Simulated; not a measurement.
## Geometry relaxation, with input and output: P4 (charge +1)

- system: P4, charge +1, multiplicity 2
- method: MP2/pcseg-1, UHF

The geometry was optimised with MP2/pcseg-1.

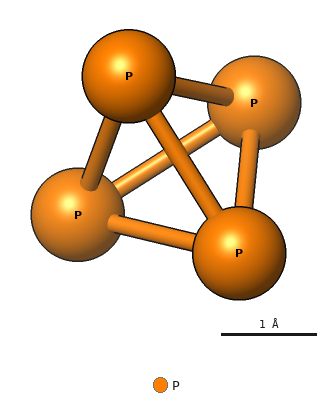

The structure as given in the input (ball-and-stick view, seen at an oblique angle).

Input file:
```yaml
crystal:
  periodic: [false, false, false]
  atoms:
    - {symbol: P, position_ang: [-0.702417, -0.081178, 1.130705]}
    - {symbol: P, position_ang: [1.343480, 0.025365, 0.308752]}
    - {symbol: P, position_ang: [-0.236139, -1.047915, -0.798110]}
    - {symbol: P, position_ang: [-0.292145, 1.153913, -0.652159]}
basis:
  gaussian: {orbitals: pcseg-1.json}
total_charge: 1
magnetization: {spin_polarized: true, initial_magnetization: 1}
correlation: {method: mp2}
relax: {}
```

Hardware: 1 thread of Arm Neoverse V1, 24 GiB of memory available, shared host.

Launched with:
```bash
dft run in.yaml --threads 1 --pin off --max-ram 2610MiB --events-out events.jsonl --progress --plain --runs-dir runs
```

The program's output:
```
The last accepted step is kept in runs//last_step.txt (removed where the run ends without a failure and the disk answers)
Functional definition: HF
  name "HF"
  exchange = exact_x
  correlation = 0
these checks for a lower state are left out or cut short: cluster_reference
730 factors; integrals over basis functions are off by at most 1.2e-4 eV
mean field evaluation 1: about -37075.3700 eV, gradient 7.8e0 eV
mean field evaluation 2: about -37075.4107 eV, gradient 7.8e0 eV
mean field evaluation 4: about -37076.1497 eV, gradient 1.4e0 eV
mean field evaluation 8: about -37076.1870 eV, gradient 5.8e-3 eV
mean field evaluation 16: about -37076.1870 eV, gradient 6.8e-3 eV
mean field evaluation 32: about -37076.1874 eV, gradient 1.3e-3 eV
mean field evaluation 64: about -37076.1870 eV, gradient 3.6e-8 eV
mean field evaluation 96: about -37076.1869 eV, gradient 2.5e-9 eV
mean field evaluation 128: about -37076.1867 eV, gradient 2.4e-2 eV
mean field evaluation 160: about -37076.1874 eV, gradient 1.6e-2 eV
mean field -37076.18741835 eV, -1362.5247564819 hartree, gradient 3.7e-9 eV, S^2 0.776823; 10 other end points of the search recorded, 0 dependent functions left out
20 core orbitals not correlated: weight in the atoms' cores, before any rotation towards them, 1.000 or more for the frozen orbitals, at most 0.000 for the correlated occupied ones
reference -37076.18741835 eV, -1362.5247564819 hartree; 10, 9 occupied and 42, 43 virtual orbitals, 730 factors
second order -11.53399094 eV of doubles, -0.00000000 eV of singles
the calculation of the forces begins
relax step   1: F+E_penalty+E_count = -37087.72140929 eV  Δ(F+E_penalty+E_count) = +0.000e0 eV  max|allowed force component| = 1.971e0 eV/Å  Δτ_max = 0.0000 Å  (1171 SCF iters, accepted)
these checks for a lower state are left out or cut short: starts, cluster_reference, orbital_swaps, neighbouring_geometries, increment
730 factors; integrals over basis functions are off by at most 1.3e-4 eV
mean field -37076.66463469 eV, -1362.5422938591 hartree, gradient 3.1e-6 eV, S^2 0.793408; 0 other end points of the search recorded, 0 dependent functions left out
20 core orbitals not correlated: weight in the atoms' cores, before any rotation towards them, 1.000 or more for the frozen orbitals, at most 0.000 for the correlated occupied ones
reference -37076.66463469 eV, -1362.5422938591 hartree; 10, 9 occupied and 42, 43 virtual orbitals, 730 factors
second order -11.51744962 eV of doubles, -0.00000000 eV of singles
the calculation of the forces begins
relax step   2: F+E_penalty+E_count = -37088.18208431 eV  Δ(F+E_penalty+E_count) = -4.607e-1 eV  max|allowed force component| = 6.861e-1 eV/Å  Δτ_max = 0.0875 Å  (54 SCF iters, accepted)
these checks for a lower state are left out or cut short: starts, cluster_reference, orbital_swaps, neighbouring_geometries, increment
730 factors; integrals over basis functions are off by at most 1.5e-4 eV
mean field evaluation 192: about -37076.7587 eV, gradient 6.7e-5 eV
mean field -37076.75868574 eV, -1362.5457501713 hartree, gradient 2.0e-6 eV, S^2 0.811220; 0 other end points of the search recorded, 0 dependent functions left out
20 core orbitals not correlated: weight in the atoms' cores, before any rotation towards them, 1.000 or more for the frozen orbitals, at most 0.000 for the correlated occupied ones
reference -37076.75868574 eV, -1362.5457501713 hartree; 10, 9 occupied and 42, 43 virtual orbitals, 730 factors
second order -11.50760304 eV of doubles, -0.00000000 eV of singles
the calculation of the forces begins
relax step   3: F+E_penalty+E_count = -37088.26628878 eV  Δ(F+E_penalty+E_count) = -8.420e-2 eV  max|allowed force component| = 1.182e-1 eV/Å  Δτ_max = 0.0615 Å  (51 SCF iters, accepted)
these checks for a lower state are left out or cut short: starts, cluster_reference, orbital_swaps, neighbouring_geometries, increment
730 factors; integrals over basis functions are off by at most 1.5e-4 eV
mean field -37076.74866412 eV, -1362.5453818835 hartree, gradient 1.6e-6 eV, S^2 0.811627; 0 other end points of the search recorded, 0 dependent functions left out
20 core orbitals not correlated: weight in the atoms' cores, before any rotation towards them, 1.000 or more for the frozen orbitals, at most 0.000 for the correlated occupied ones
reference -37076.74866412 eV, -1362.5453818835 hartree; 10, 9 occupied and 42, 43 virtual orbitals, 730 factors
second order -11.51848136 eV of doubles, -0.00000000 eV of singles
the calculation of the forces begins
relax step   4: F+E_penalty+E_count = -37088.26714548 eV  Δ(F+E_penalty+E_count) = -8.567e-4 eV  max|allowed force component| = 8.704e-3 eV/Å  Δτ_max = 0.0037 Å  (49 SCF iters, accepted)
these checks for a lower state are left out or cut short: cluster_reference
730 factors; integrals over basis functions are off by at most 1.5e-4 eV
mean field evaluation 224: about -37076.7487 eV, gradient 1.3e-5 eV
```

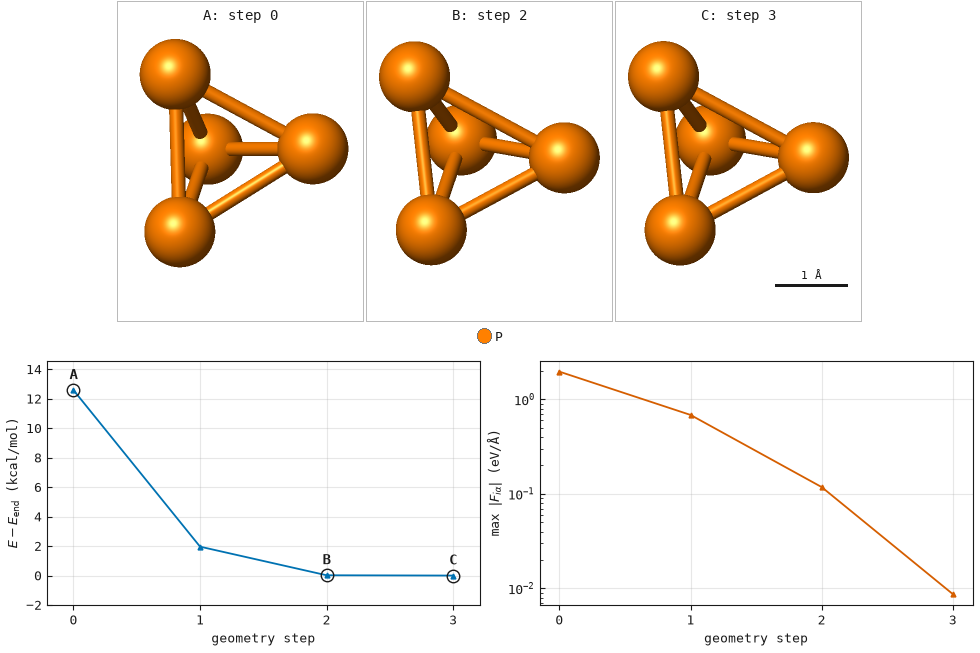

Frames of the relaxation (ball-and-stick view, seen at a tilt) above the curves, on which the letters mark them (the first geometry is step 0 here and step 1 in the log).

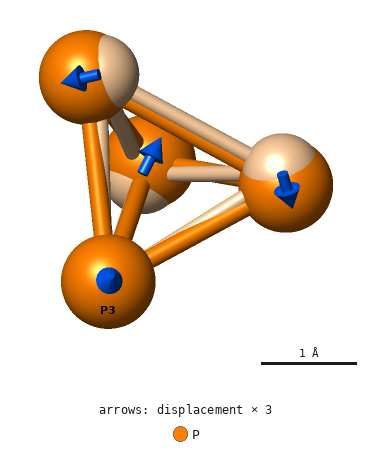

Start (faint) and end (solid) with the displacements as blue arrows, magnified 3 times (ball-and-stick view, seen at a tilt). The two geometries are laid on each other by the best rigid fit. The largest moves after the best rigid fit, 0.15 Å, are those of P1, P2, P3 and P4. Distances before and after: P1–P2 2.207 → 2.404 Å, P1–P4 2.207 → 2.164 Å, P1–P3 2.207 → 2.166 Å. Among the angles that change: P3–P1–P4 60.0° → 67.5°, P2–P1–P3 60.0° → 56.2°. Over 3 geometry steps the energy falls by 12.6 kcal/mol. Largest force component: 2 eV/Å at the start, 0.0087 eV/Å at the end. (Atoms are counted from 1 in the order of the input.)

```
mean field -37076.74866412 eV, -1362.5453818835 hartree, gradient 3.1e-6 eV, S^2 0.811627; 5 other end points of the search recorded, 0 dependent functions left out
20 core orbitals not correlated: weight in the atoms' cores, before any rotation towards them, 1.000 or more for the frozen orbitals, at most 0.000 for the correlated occupied ones
reference -37076.74866412 eV, -1362.5453818835 hartree; 10, 9 occupied and 42, 43 virtual orbitals, 730 factors
second order -11.51848134 eV of doubles, -0.00000000 eV of singles
the calculation of the forces begins
Total energy: -37088.26714545 eV, -1362.9686782651 hartree
Atom 0 at    -0.834640    -0.079383     1.065561 Å, force    -0.007720    -0.006832     0.004172 eV/Å
Atom 1 at     1.393356     0.034968     0.170371 Å, force     0.008704     0.006693    -0.001724 eV/Å
Atom 2 at    -0.191688    -1.151944    -0.703181 Å, force    -0.006354    -0.001028     0.001088 eV/Å
Atom 3 at    -0.254249     1.246544    -0.543563 Å, force     0.005369     0.001167    -0.003535 eV/Å
Dipole moment:    -0.000012     0.000002    -0.000031 e Å
Checks for a lower state left out: cluster_reference
```

Trajectory as extended XYZ (Å, eV, eV/Å), 4 frames, from step=1 to step=4:
```
4
Properties=species:S:1:pos:R:3:forces:R:3 step=1 energy=-37087.72141
P    -0.7024   -0.0812    1.1307   -1.9713   0.0107  -0.3971
P     1.3435    0.0254    0.3088    1.1427   0.1041  -1.6515
P    -0.2361   -1.0479   -0.7981    0.4894  -1.7549   0.8988
P    -0.2921    1.1539   -0.6522    0.3392   1.6401   1.1498
4
Properties=species:S:1:pos:R:3:forces:R:3 step=2 energy=-37088.18208
P    -0.7808   -0.0791    1.0929   -0.6861   0.0018  -0.2526
P     1.3735    0.0299    0.2272    0.3183   0.0491  -0.6564
P    -0.2090   -1.1101   -0.7429    0.1994  -0.5456   0.4191
P    -0.2710    1.2094   -0.5880    0.1684   0.4947   0.4899
4
Properties=species:S:1:pos:R:3:forces:R:3 step=3 energy=-37088.26629
P    -0.8345   -0.0786    1.0631   -0.0448  -0.0202   0.1133
P     1.3915    0.0344    0.1686    0.1116   0.0110   0.0518
P    -0.1903   -1.1492   -0.7011   -0.0413  -0.1090  -0.0858
P    -0.2539    1.2436   -0.5414   -0.0256   0.1182  -0.0793
4
Properties=species:S:1:pos:R:3:forces:R:3 step=4 energy=-37088.26714
P    -0.8346   -0.0794    1.0656   -0.0077  -0.0068   0.0042
P     1.3934    0.0350    0.1704    0.0087   0.0067  -0.0017
P    -0.1917   -1.1519   -0.7032   -0.0064  -0.0010   0.0011
P    -0.2542    1.2465   -0.5436    0.0054   0.0012  -0.0035
```

Summary:

| quantity | value |
| --- | --- |
| outcome | converged |
| total energy | −1362.968678 hartree |
| SCF energy | −1362.545382 hartree |
| MP2 energy | −1362.968678 hartree |
| correlation energy | −0.423296 hartree |
| basis functions | 72 |
| largest force | 0.011 eV/Å |
| ⟨S²⟩ | 0.812 |
| SCF solution under orbital rotations | stable |
| wall time | 43 s |
| peak memory | 0.19 GiB |
